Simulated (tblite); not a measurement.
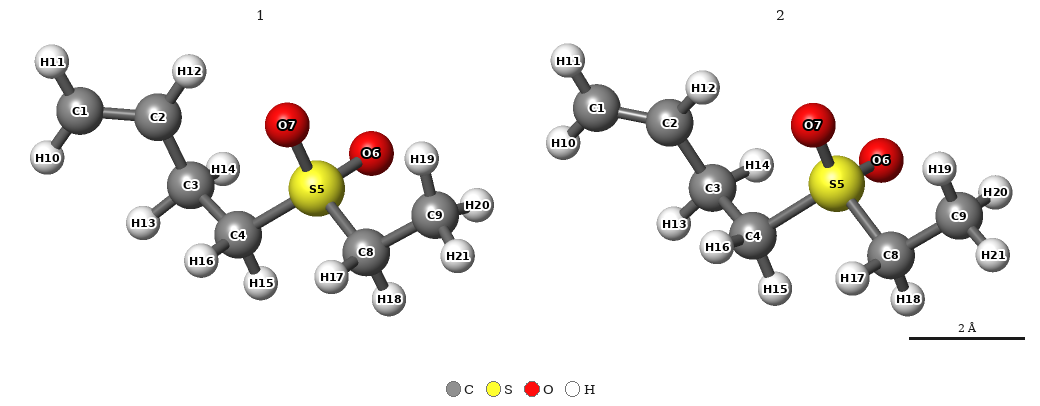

Two geometries of C6H12O2S, drawn at one scale. One is the start of a relaxation, the other its converged end. A ball-and-stick model, seen at a tilt.

The calculation used tblite, GFN2-xTB geometry optimisation, gas phase. 

Which geometry has the lower energy?

Structure 2 is the relaxed one. H10 moves most after the best rigid fit: 0.47 Å. By element the largest moves are H 0.47 Å, O 0.23 Å, C 0.21 Å, S 0.10 Å. Among the contacts that change: S5–O6 1.522 → 1.438 Å, S5–C8 1.752 → 1.829 Å, C4–S5 1.760 → 1.831 Å, S5–O7 1.505 → 1.438 Å. Bond angles that change, for instance: C3–C2–H12 126.2° → 114.8°, O6–S5–O7 107.7° → 117.4°, S5–C8–H17 114.4° → 106.5°. Groups turn about C3–C4 by about 20°. The energy falls by 23.9 kcal/mol in 114 geometry steps. The run took 1.5 s on 1 thread of Arm Neoverse N1, with other jobs on the host.
